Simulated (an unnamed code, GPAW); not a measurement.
# Ballistic transport through an Al chain with two N atoms in line, from relaxation to T(E)

How well does an Al chain with two N atoms in line conduct once its atoms have relaxed, and how much do cheaper levels lose?

Main program and level: GPAW 26.7.0 and the unnamed code; unnamed-code plane waves; relaxation of the junction with the lead ends held; PAW set soft_1, in the first sound run; inputs show where later runs differ.

## (1) The starting structure

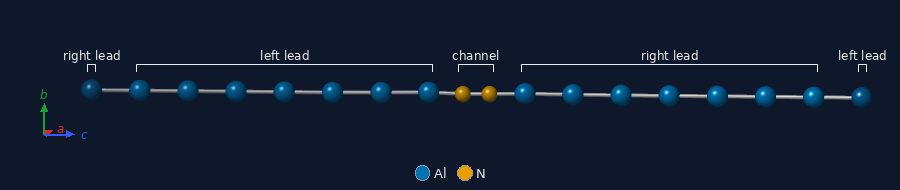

The cell as given, from the side, with the c axis across the page (aluminium blue, nitrogen orange). Some periodic images of atoms are drawn too.

The cell holds 16 atoms: 14 Al and 2 N. Its edges and angles: a = 9.000 Å, b = 9.000 Å, c = 35.983 Å, α = 90.0°, β = 90.0°, γ = 90.0°. Regions: left lead, 7 atoms (7 Al); channel, 2 atoms (2 N); right lead, 7 atoms (7 Al). Vacuum lies along a and b. The structure is stacked along c, and the current runs across the ab planes.

## (2) Relaxing the atoms

Transmission follows bond lengths closely, so the atoms between the held lead ends are relaxed first, from a slightly shaken start that lets symmetry break.

The input, input.yaml:

```yaml
crystal:
  lattice:
    - [9.0, 0.0, 0.0]
    - [0.0, 9.0, 0.0]
    - [0.0, 0.0, 35.9826]
  atoms:
    - { symbol: Al, position: [0.5, 0.5, 0.0333494522] }
    - { symbol: Al, position: [0.5, 0.5, 0.1000483567] }
    - { symbol: Al, position: [0.5, 0.5, 0.1667472612] }
    - { symbol: Al, position: [0.5, 0.5, 0.2334461656] }
    - { symbol: Al, position: [0.5, 0.5, 0.3001450701] }
    - { symbol: Al, position: [0.4980175877, 0.5021026116, 0.3677105219] }
    - { symbol: Al, position: [0.5034364058, 0.506059487, 0.4332217327] }
    - { symbol: "N", position: [0.501813924, 0.4987792611, 0.4804698533] }
    - { symbol: "N", position: [0.4976538029, 0.5004538745, 0.5175791843] }
    - { symbol: Al, position: [0.4993617633, 0.5037341669, 0.5669327272] }
    - { symbol: Al, position: [0.5019078122, 0.5011504081, 0.6330098916] }
    - { symbol: Al, position: [0.5, 0.5, 0.6998549299] }
    - { symbol: Al, position: [0.5, 0.5, 0.7665538344] }
    - { symbol: Al, position: [0.5, 0.5, 0.8332527388] }
    - { symbol: Al, position: [0.5, 0.5, 0.8999516433] }
    - { symbol: Al, position: [0.5, 0.5, 0.9666505478] }
kpoints:
  mp_grid: { grid: [1, 1, 2] }
hamiltonian:
  xc: pbe
  pseudopotentials: { kind: paw, paw: { folder: soft_1 } }
scf:
  occupations: { method: fermi_dirac, width: 0.1 }
relax:
  f_tol: 0.03
  max_steps: 80
  constraints: [{ sites: [0, 1, 2, 3, 4, 11, 12, 13, 14, 15] }]
```

Started as:

```sh
$ dft run input.yaml --threads 4 --pin off --max-ram 8192MiB --backend cpu --events-out ev --progress --plain --runs-dir out
```

Numbers of over 12 decimals in the logs are rounded to 6 here.

The program printed:

```text
Engine: dft, x86_64-unknown-linux-gnu
Pseudopotentials: kind: paw
Pseudopotential: Al, paw, valence charge 3, recommended cutoff 420 eV (normal), soft_1/Al.paw
Pseudopotential: N, paw, valence charge 5, recommended cutoff 420 eV (normal), soft_1/N.paw
Functional definition: PBE
  parameter kappa = 0.804
  parameter beta = 0.066725
  exchange = pbe_x(kappa = kappa, mu = beta*pi^2/3)
  correlation = pbe_c(beta = beta)
Crystal: 16 atoms, lattice volume = 2914.591 Å³
Basis set: ecut = 420 eV, 56925 PW (Γ), exchange–correlation on 128×128×486 points (8 copies of the dense FFT grid, shifted against one another)
Bands: 42, of which v1, the nominal top of the filled ones, is band 26 counted from 1 (25 counted from 0)
Symmetry: 1 space group operations
Space group: P1 (ITA 1), of the structure as read, at distance tolerance 1.4e-4 Å
k-points: 2
Non-local potential: Al, projectors of the file, l = 0: 2, l = 1: 2, l = 2: 1
Non-local potential: N, projectors of the file, l = 0: 2, l = 1: 2, l = 2: 1
PAW form: soft (Blöchl's): semilocal exchange-correlation on the pseudo side does not see the compensation charge
PAW one-centre angular grid: Al, 110 points (default); XC on 64 Gauss nodes
PAW one-centre angular grid: N, 110 points (default); XC on 64 Gauss nodes
Initial density: superposition of atomic densities (neutral atoms: chi_scale 0, normalization atom)
Initial wavefunctions: pseudopotential atomic-orbital guess
Functional: x = pbe(κ = 0.804, μ = 0.219515), c = pbe(β = 0.066725)
SCF iter   1: F=—  HF=-8272.979084 eV  |F-HF|=—  |Δ(HF+E_count)|=         —  Δρ=2.64e-2  dr2=3.75e1  ethr=3.10e-3  ⟨swp⟩=8.5  Hψ=462  notcnv=0
preconditioner: auto → LDOS  [metal: Δε(μ)=0.183 eV  Ē_g=4.407 eV  σ=0.100 eV  W_gap=0.42  n_scr=110 (ndim 8)  ℏωp=4.5 eV  f_vac=0.566  D(μ)=19.86/eV (n_scr^D=68)  β→1.0]
SCF iter   2: F=—  HF=-8289.993468 eV  |F-HF|=—  |Δ(HF+E_count)|=    1.70e1  Δρ=5.25e-2  dr2=3.41e2  ethr=3.10e-3  ⟨swp⟩=7.0  Hψ=397  notcnv=0  recentre
SCF iter   3: F=—  HF=-8267.059933 eV  |F-HF|=—  |Δ(HF+E_count)|=    2.29e1  Δρ=1.19e-2  dr2=1.19e1  ethr=3.10e-3  ⟨swp⟩=4.5  Hψ=293  notcnv=0
SCF iter   4: F=—  HF=-8265.609748 eV  |F-HF|=—  |Δ(HF+E_count)|=    1.45e0  Δρ=6.49e-3  dr2=4.16e0  ethr=3.10e-3  ⟨swp⟩=3.0  Hψ=191  notcnv=0
SCF iter   5: F=—  HF=-8265.433876 eV  |F-HF|=—  |Δ(HF+E_count)|=   1.76e-1  Δρ=1.44e-3  dr2=1.11e-1  ethr=3.10e-3  ⟨swp⟩=1.0  Hψ=100  notcnv=0
SCF iter   6: F=—  HF=-8265.424606 eV  |F-HF|=—  |Δ(HF+E_count)|=   9.27e-3  Δρ=8.86e-4  dr2=4.30e-2  ethr=2.13e-4  ⟨swp⟩=2.0  Hψ=106  notcnv=0
SCF iter   7: F=—  HF=-8265.422855 eV  |F-HF|=—  |Δ(HF+E_count)|=   1.75e-3  Δρ=2.22e-4  dr2=3.27e-3  ethr=8.26e-5  ⟨swp⟩=1.0  Hψ=84  notcnv=0
SCF iter   8: F=—  HF=-8265.422250 eV  |F-HF|=—  |Δ(HF+E_count)|=   6.05e-4  Δρ=7.51e-5  dr2=4.63e-4  ethr=6.30e-6  ⟨swp⟩=2.0  Hψ=122  notcnv=0
SCF iter   9: F=—  HF=-8265.422299 eV  |F-HF|=—  |Δ(HF+E_count)|=   4.87e-5  Δρ=1.02e-4  dr2=1.13e-3  ethr=8.90e-7  ⟨swp⟩=2.0  Hψ=132  notcnv=0  recentre
SCF iter  10: F=—  HF=-8265.422251 eV  |F-HF|=—  |Δ(HF+E_count)|=   4.73e-5  Δρ=1.63e-5  dr2=3.20e-5  ethr=8.90e-7  ⟨swp⟩=1.0  Hψ=84  notcnv=0
SCF iter  11: F=-8265.422251 eV  HF=-8265.422251 eV  |F-HF|=1.70e-7  |Δ(HF+E_count)|=   4.62e-7  Δρ=2.29e-6  dr2=3.89e-7  ethr=4.33e-8  ⟨swp⟩=4.0  Hψ=251  notcnv=0
SCF 1 converged in 11 iterations: F = -8265.422251 eV  dr2 = 3.89e-7
  greatest PAW one-centre occupation: 0.795 electrons in one spin orbital (limit 2), on the N atom at site 7 (counted from 0), in its partial waves of l = 0
relax step   1: F+E_penalty+E_count = -8265.42225073 eV  Δ(F+E_penalty+E_count) = +0.000e0 eV  max|allowed force component| = 5.478e0 eV/Å  Δτ_max = 0.0000 Å  (11 SCF iters, dr2 threshold 2.25e-5 eV, accepted)
Initial density: handed on by an earlier stage of this run
Initial wavefunctions: those handed on with the density
iter 1 solved again at ethr=6.30e-4 eV; its pass at ethr=3.10e-3 eV (dr2=3.28e-1 eV) is discarded
SCF iter   1: F=—  HF=-8265.803288 eV  |F-HF|=—  |Δ(HF+E_count)|=         —  Δρ=1.94e-3  dr2=3.10e-1  ethr=6.30e-4  ⟨swp⟩=1.0  Hψ=318  notcnv=0
preconditioner: auto → LDOS  [metal: Δε(μ)=0.073 eV  Ē_g=4.269 eV  σ=0.100 eV  W_gap=0.18  n_scr=110 (ndim 8)  ℏωp=4.7 eV  f_vac=0.612  D(μ)=19.05/eV (n_scr^D=68)  β→1.0]
SCF iter   2: F=—  HF=-8265.766510 eV  |F-HF|=—  |Δ(HF+E_count)|=   3.68e-2  Δρ=8.72e-4  dr2=3.38e-2  ethr=5.95e-4  ⟨swp⟩=2.0  Hψ=167  notcnv=0
SCF iter   3: F=—  HF=-8265.767156 eV  |F-HF|=—  |Δ(HF+E_count)|=   6.45e-4  Δρ=1.86e-4  dr2=2.71e-3  ethr=6.51e-5  ⟨swp⟩=2.0  Hψ=146  notcnv=0
SCF iter   4: F=—  HF=-8265.767561 eV  |F-HF|=—  |Δ(HF+E_count)|=   4.05e-4  Δρ=4.50e-5  dr2=1.32e-4  ethr=5.21e-6  ⟨swp⟩=1.5  Hψ=86  notcnv=0
SCF iter   5: F=-8265.767572 eV  HF=-8265.767589 eV  |F-HF|=1.73e-5  |Δ(HF+E_count)|=   2.81e-5  Δρ=2.50e-5  dr2=3.93e-5  ethr=1.92e-7  ⟨swp⟩=3.0  Hψ=316  notcnv=0
SCF 2 converged in 5 iterations: F = -8265.767572 eV  dr2 = 3.93e-5
  greatest PAW one-centre occupation: 0.802 electrons in one spin orbital (limit 2), on the N atom at site 7 (counted from 0), in its partial waves of l = 0
relax step   2: F+E_penalty+E_count = -8265.76757181 eV  Δ(F+E_penalty+E_count) = -3.453e-1 eV  max|allowed force component| = 2.656e0 eV/Å  Δτ_max = 0.0552 Å  (5 SCF iters, dr2 threshold 1.00e-4 eV, accepted)
iter 1 solved again at ethr=4.97e-4 eV; its pass at ethr=3.10e-3 eV (dr2=2.58e-1 eV) is discarded
SCF iter   1: F=—  HF=-8265.847107 eV  |F-HF|=—  |Δ(HF+E_count)|=         —  Δρ=1.49e-3  dr2=2.46e-1  ethr=4.97e-4  ⟨swp⟩=1.5  Hψ=316  notcnv=0
preconditioner: auto → LDOS  [metal: Δε(μ)=0.055 eV  Ē_g=4.305 eV  σ=0.100 eV  W_gap=0.13  n_scr=110 (ndim 8)  ℏωp=4.7 eV  f_vac=0.611  D(μ)=19.10/eV (n_scr^D=68)  β→1.0]
SCF iter   2: F=—  HF=-8265.824997 eV  |F-HF|=—  |Δ(HF+E_count)|=   2.21e-2  Δρ=6.06e-4  dr2=1.21e-2  ethr=4.72e-4  ⟨swp⟩=2.0  Hψ=124  notcnv=0
SCF iter   3: F=—  HF=-8265.824235 eV  |F-HF|=—  |Δ(HF+E_count)|=   7.62e-4  Δρ=1.33e-4  dr2=1.43e-3  ethr=2.32e-5  ⟨swp⟩=2.0  Hψ=130  notcnv=0
SCF iter   4: F=—  HF=-8265.824112 eV  |F-HF|=—  |Δ(HF+E_count)|=   1.23e-4  Δρ=4.05e-5  dr2=8.10e-5  ethr=2.74e-6  ⟨swp⟩=2.0  Hψ=110  notcnv=0
SCF iter   5: F=-8265.824198 eV  HF=-8265.824194 eV  |F-HF|=3.99e-6  |Δ(HF+E_count)|=   8.22e-5  Δρ=1.44e-5  dr2=1.13e-5  ethr=1.56e-7  ⟨swp⟩=4.0  Hψ=256  notcnv=0
SCF 3 converged in 5 iterations: F = -8265.824198 eV  dr2 = 1.13e-5
  greatest PAW one-centre occupation: 0.809 electrons in one spin orbital (limit 2), on the N atom at site 7 (counted from 0), in its partial waves of l = 0
relax step   3: F+E_penalty+E_count = -8265.82419812 eV  Δ(F+E_penalty+E_count) = -5.663e-2 eV  max|allowed force component| = 6.448e-1 eV/Å  Δτ_max = 0.0422 Å  (5 SCF iters, dr2 threshold 1.00e-4 eV, accepted)
[... from here on, the SCF cycles and remarks between the steps are left out ...]
relax step   4: F+E_penalty+E_count = -8265.86401147 eV  Δ(F+E_penalty+E_count) = -3.981e-2 eV  max|allowed force component| = 6.163e-1 eV/Å  Δτ_max = 0.1875 Å  (5 SCF iters, dr2 threshold 2.60e-5 eV, accepted)
relax step   5: F+E_penalty+E_count = -8265.93903499 eV  Δ(F+E_penalty+E_count) = -7.502e-2 eV  max|allowed force component| = 6.229e-1 eV/Å  Δτ_max = 0.1978 Å  (6 SCF iters, dr2 threshold 2.37e-5 eV, accepted)
relax step   6: F+E_penalty+E_count = -8266.05173788 eV  Δ(F+E_penalty+E_count) = -1.127e-1 eV  max|allowed force component| = 6.558e-1 eV/Å  Δτ_max = 0.1961 Å  (5 SCF iters, dr2 threshold 1.00e-4 eV, accepted)
relax step   7: F+E_penalty+E_count = -8266.17973234 eV  Δ(F+E_penalty+E_count) = -1.280e-1 eV  max|allowed force component| = 7.307e-1 eV/Å  Δτ_max = 0.1953 Å  (5 SCF iters, dr2 threshold 1.00e-4 eV, accepted)
relax step   8: F+E_penalty+E_count = -8266.32043019 eV  Δ(F+E_penalty+E_count) = -1.407e-1 eV  max|allowed force component| = 4.142e-1 eV/Å  Δτ_max = 0.1957 Å  (6 SCF iters, dr2 threshold 1.00e-4 eV, accepted)
relax step   9: F+E_penalty+E_count = -8266.39697053 eV  Δ(F+E_penalty+E_count) = -7.654e-2 eV  max|allowed force component| = 1.746e-1 eV/Å  Δτ_max = 0.2000 Å  (6 SCF iters, dr2 threshold 5.51e-5 eV, accepted)
relax step  10: F+E_penalty+E_count = -8266.40503576 eV  Δ(F+E_penalty+E_count) = -8.065e-3 eV  max|allowed force component| = 2.117e-1 eV/Å  Δτ_max = 0.1183 Å  (6 SCF iters, dr2 threshold 5.42e-6 eV, accepted)
relax step  11: F+E_penalty+E_count = -8266.40806022 eV  Δ(F+E_penalty+E_count) = -3.024e-3 eV  max|allowed force component| = 2.141e-2 eV/Å  Δτ_max = 0.0830 Å  (5 SCF iters, dr2 threshold 7.97e-6 eV, accepted)
iter 1 solved again at ethr=1.30e-8 eV; its pass at ethr=3.10e-3 eV (dr2=6.74e-6 eV) is discarded
SCF iter   1: F=—  HF=-8266.408123 eV  |F-HF|=—  |Δ(HF+E_count)|=         —  Δρ=1.09e-5  dr2=6.74e-6  ethr=1.30e-8  ⟨swp⟩=1.0  Hψ=216  notcnv=0
preconditioner: auto → LDOS  [metal: Δε(μ)=0.087 eV  Ē_g=4.236 eV  σ=0.100 eV  W_gap=0.21  n_scr=110 (ndim 8)  ℏωp=4.7 eV  f_vac=0.605  D(μ)=20.78/eV (n_scr^D=84)  β→1.0]
SCF iter   2: F=—  HF=-8266.408064 eV  |F-HF|=—  |Δ(HF+E_count)|=   5.92e-5  Δρ=6.76e-6  dr2=1.95e-6  ethr=1.30e-8  ⟨swp⟩=2.0  Hψ=125  notcnv=0
SCF iter   3: F=—  HF=-8266.408064 eV  |F-HF|=—  |Δ(HF+E_count)|=   5.97e-9  Δρ=3.38e-6  dr2=6.81e-7  ethr=3.75e-9  ⟨swp⟩=2.0  Hψ=108  notcnv=0
SCF iter   4: F=—  HF=-8266.408065 eV  |F-HF|=—  |Δ(HF+E_count)|=   2.46e-7  Δρ=1.54e-6  dr2=1.24e-7  ethr=1.31e-9  ⟨swp⟩=2.0  Hψ=94  notcnv=0
SCF iter   5: F=-8266.408065 eV  HF=-8266.408065 eV  |F-HF|=6.57e-9  |Δ(HF+E_count)|=   1.57e-8  Δρ=4.72e-7  dr2=1.21e-8  ethr=1.92e-10  ⟨swp⟩=4.0  Hψ=256  notcnv=0
SCF 12 converged in 5 iterations: F = -8266.408065 eV  dr2 = 1.21e-8
relax step  12: F+E_penalty+E_count = -8266.40806455 eV  Δ(F+E_penalty+E_count) = -4.332e-6 eV  max|allowed force component| = 2.111e-2 eV/Å  Δτ_max = 0.0000 Å  (5 SCF iters, accepted)
SCF converged after 5 iterations
Free energy (F): -8266.408065 eV
Harris-Foulkes:  -8266.408065 eV  (|F-HF|=6.57e-9)
Internal energy: -8265.722735 eV  (E = F + TS)
E sigma→0 (E₀):  -8266.065400 eV
Entropy (-TS):   -0.685330 eV (-42.833 meV/atom)
Fermi energy:    -3.034238 eV
--- Per-component energies (eV) ---
  E_band       = -384.296638
  E_kinetic    = 514.128648
  E_local      = -3019.810060  (includes V_loc(G=0)·N_el)
  E_nonlocal   = 223.092521
  E_hartree    = 1242.183769
  E_xc         = -600.222086
  E_vxc        = -495.400008  (∫ρ·V_xc dr)
  E_paw        = -6828.633190  (= ΣΔE_a)
  E_vpaw       = -90.678439  (= ΣTr[D̂ρ^β])
  E_aug_tail   = 0.001759  (compensation charges beyond the density's cutoff)
  E_ewald      = 203.535903
  E_smearing   = -0.685330  (= −TS)
  E_closure    = -0.000000  (closes the sum)
  Σ components = -8266.408065   (vs F -8266.408065, Δ=0.00e0)
--- Forces (eV/Å), atoms counted from 1 ---
  atom   1  Al    -0.00109744    -0.00176633    -0.02812659
  atom   2  Al    -0.00633607    -0.01369696    -0.03741415
  atom   3  Al     0.03793115     0.07779130     0.00997365
  atom   4  Al    -0.08684273    -0.17518984    -0.28198659
  atom   5  Al     0.06060729     0.11551668     1.11507701
  atom   6  Al    -0.00641993    -0.00026942    -0.00239471
  atom   7  Al    -0.00246993    -0.00198727     0.00684957
  atom   8  N      0.00875409    -0.00441512    -0.02111440
  atom   9  N     -0.00572935     0.00166705     0.01604327
  atom  10  Al     0.00243537    -0.00007695    -0.00310136
  atom  11  Al    -0.00140590     0.00200965     0.00143914
  atom  12  Al     0.05569307     0.11337449    -1.11905965
  atom  13  Al    -0.08570275    -0.17584971     0.28648286
  atom  14  Al     0.03805183     0.07865200    -0.00880010
  atom  15  Al    -0.00665753    -0.01407605     0.03741977
  atom  16  Al    -0.00082606    -0.00171378     0.02868092
  max |Σ_I F_I| component: 3.13e-5 eV/Å
--- Relaxed structure (12 steps of the walk, 12 accepted, 0 SCFs on fresh bases) ---
  F+E_penalty+E_count = -8266.40806455 eV   max|allowed force component| = 2.111e-2 eV/Å
  atoms:
    - { symbol: Al, position: [0.5, 0.5, 0.033349] }
    - { symbol: Al, position: [0.5, 0.5, 0.100048] }
    - { symbol: Al, position: [0.5, 0.5, 0.166747] }
    - { symbol: Al, position: [0.5, 0.5, 0.233446] }
    - { symbol: Al, position: [0.5, 0.5, 0.300145] }
    - { symbol: Al, position: [0.456424, 0.411032, 0.369906] }
    - { symbol: Al, position: [0.521086, 0.539046, 0.435125] }
    - { symbol: N, position: [0.488157, 0.476419, 0.483289] }
    - { symbol: N, position: [0.488150, 0.475996, 0.516838] }
    - { symbol: Al, position: [0.517801, 0.538619, 0.565114] }
    - { symbol: Al, position: [0.455466, 0.409183, 0.630285] }
    - { symbol: Al, position: [0.5, 0.5, 0.699855] }
    - { symbol: Al, position: [0.5, 0.5, 0.766554] }
    - { symbol: Al, position: [0.5, 0.5, 0.833253] }
    - { symbol: Al, position: [0.5, 0.5, 0.899952] }
    - { symbol: Al, position: [0.5, 0.5, 0.966651] }
```

Elapsed: 52 s, on 4 threads of Intel Xeon Platinum 8488C (Sapphire Rapids), shared host; peak memory 2.3 GiB.

Step by step:

```
step  energy less that of the first step (eV)  largest force component (eV/Å)
   1                                   0.0000                          5.4777
   2                                  -0.3453                          2.6555
   3                                  -0.4019                          0.6448
   4                                  -0.4418                          0.6163
   5                                  -0.5168                          0.6229
   6                                  -0.6295                          0.6558
   7                                  -0.7575                          0.7307
   8                                  -0.8982                          0.4142
   9                                  -0.9747                          0.1746
  10                                  -0.9828                          0.2117
  11                                  -0.9858                          0.0214
  12                                  -0.9858                          0.0211
```

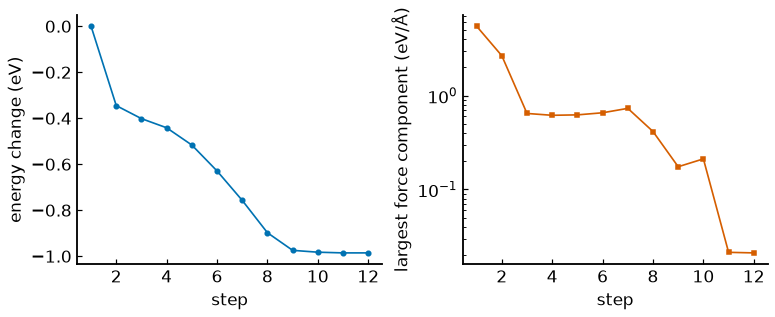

Energy and largest force along the relaxation.

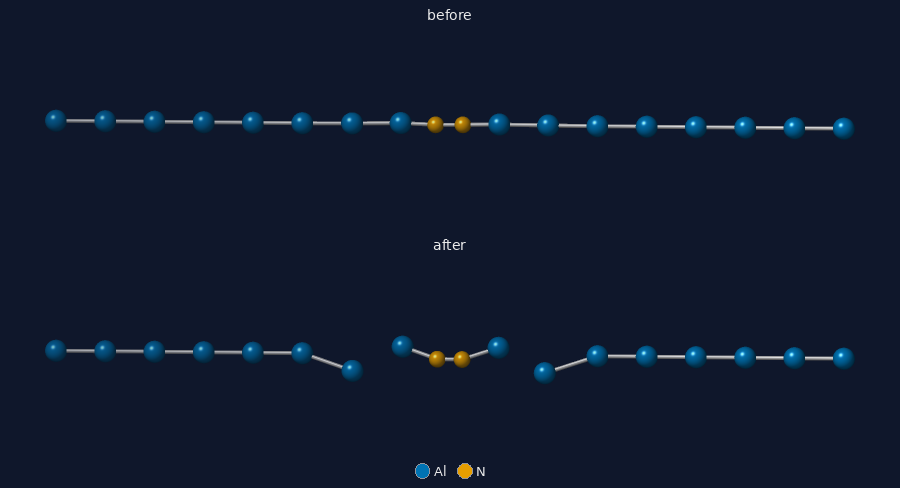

The structure before and after the relaxation, drawn at the same scale.

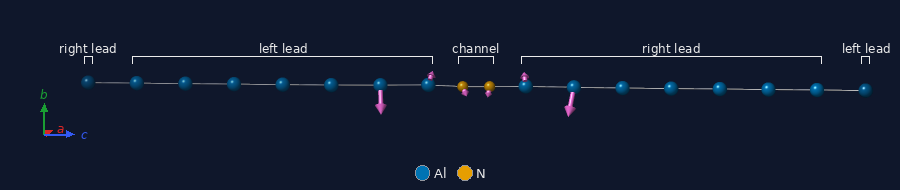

Displacements in the relaxation, exaggerated; the longest in the cell stands for 0.93 Å. Some periodic images of atoms are drawn too.

The atoms that moved most (Å):

```
atom      dx      dy      dz  length
Al11  -0.418  -0.828  -0.098   0.932
 Al6  -0.374  -0.820   0.079   0.905
Al10   0.166   0.314  -0.065   0.361
 Al7   0.159   0.297   0.068   0.344
  N8  -0.123  -0.201   0.101   0.257
  N9  -0.086  -0.220  -0.027   0.238
```

Numbers from this step:

| Item | Value |
| --- | --- |
| free energy | -8266.4081 eV |
| smearing term TS | 0.6853 eV |
| symmetry operations | 1 |

The relaxation lowered the energy of the cell by 0.986 eV.

(Continued in part 2 of 4.)

[Logs are printed without paths, hosts, clocks, repeated set-up lines and the standing remarks that a program may print on its own settings, such as how far it seeks lower states.]

[Hosts, paths, dates, database ids (printed as entryN), source tags and the programs' standing remarks are cut or masked in the printed files.]
